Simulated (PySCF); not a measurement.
# Co₂H₆: frequency calculation

- system: Co₂H₆
- method: UKS-based PBE0, Co def2-TZVP, H def2-TZVP; non-relativistic Hamiltonian; density fitting (PySCF 2.14.0)

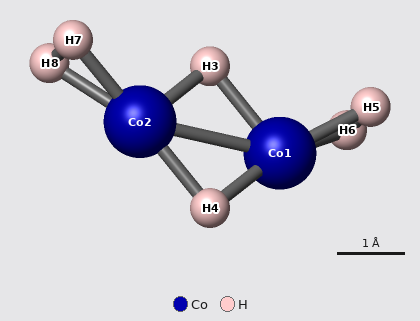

*The input geometry (ball-and-stick view, seen at a tilt; atoms are numbered from 1 in the order of the input). Sticks mark near contacts.*

The input
```python
from pyscf import gto, scf, dft
mol = gto.M(atom='''
Co     1.167521    -0.028869    -0.003628
Co    -1.167521    -0.028868    -0.003628
H      0.000000     1.175302     0.147709
H     -0.000000    -1.224368    -0.153875
H      2.483297     0.806507     0.516284
H      2.483297     0.909179    -0.300660
H     -2.483296     0.806509     0.516283
H     -2.483296     0.909180    -0.300661''',
    basis={'Co': 'def2-TZVP', 'H': 'def2-TZVP'},
    charge=0, spin=0)
mf = dft.UKS(mol, xc='PBE0')
mf.grids.atom_grid = (75, 302)
aux = {'Co': 'def2-universal-JKFIT', 'H': 'def2-universal-JKFIT'}
mf = mf.density_fit(auxbasis=aux)
mf.conv_tol = 1e-09
mf.diis_space = 10
mf.max_cycle = 60
mf.verbose = 4
mf.kernel()
```

The script is an equivalent of the set-up of the self-consistent field. The run itself was carried out by a driver, which started from the orbitals of the step before it where there was one and computed the further properties.

Command:
```bash
OMP_NUM_THREADS=4 python axn.py task.json out
```

Output
```
init E= -2768.56989916754
  alpha nocc = 30  HOMO = -0.198356831261932  LUMO = -0.0436625003288691
  beta  nocc = 30  HOMO = -0.213207703123164  LUMO = -0.0436625003288691
  HOMO = -0.198356831262  LUMO = -0.0436625003289  gap/eV = 4.20945
cycle= 1 E= -2768.56989916755  delta_E= -4.09e-12  |g|= 9.96e-07  |ddm|= 1.95e-06
  alpha nocc = 30  HOMO = -0.198356563046966  LUMO = -0.0436623205897497
  beta  nocc = 30  HOMO = -0.213207395167282  LUMO = -0.0436623205897497
  HOMO = -0.198356563047  LUMO = -0.0436623205897  gap/eV = 4.20944
Extra cycle  E= -2768.56989916755  delta_E= -3.18e-12  |g|= 3.08e-06  |ddm|= 2.42e-06
converged SCF energy = -2768.56989916755  <S^2> = 1.7354085  2S+1 = 2.8180905
```

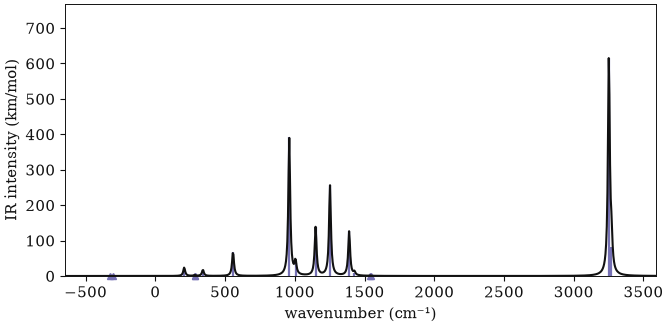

*Harmonic infrared spectrum, unscaled: sticks (degenerate modes added up, dark ones marked on the axis) with a Lorentzian envelope of 16 cm⁻¹ full width, scaled to the tallest stick; imaginary modes are drawn at negative wavenumbers.*

18 modes from 327i to 3271 cm⁻¹, 2 imaginary beyond 8i (327i, 303i cm⁻¹): not a minimum. The strongest line is at 3252 cm⁻¹ (615 km/mol).

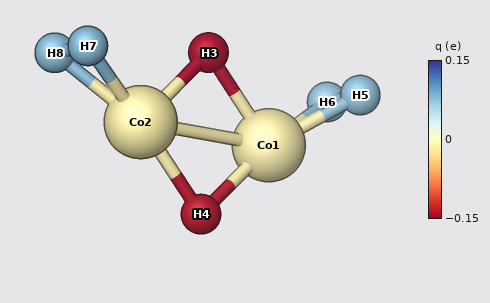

*Mulliken charges, as the colour of each atom (ball-and-stick view, seen at a tilt; atoms are numbered from 1 in the order of the input).*

By element: Co −0.01 and H −0.15 to +0.08 e.

Key numbers

| quantity | value |
| --- | --- |
| outcome | converged |
| total energy | −2768.569899 hartree |
| ⟨S²⟩ | 1.735 |
| HOMO | −5.40 eV |
| LUMO | −1.19 eV |
| zero-point energy | 0.042848 hartree |
| dipole moment | 0.08 D |
| wavenumbers, lowest and highest | 327i and 3271 cm⁻¹ |
| hardware | 4 threads of Arm Neoverse V1, 24 GiB of memory available, shared host |
| wall time | 3.9 min (CPU time 12 min) |
| peak memory | 2.6 GiB |

Remarks

Checks after the run noted: spin contamination. ⟨S²⟩ is 1.74 against 0.00 for a pure state: the solution is spin-contaminated.
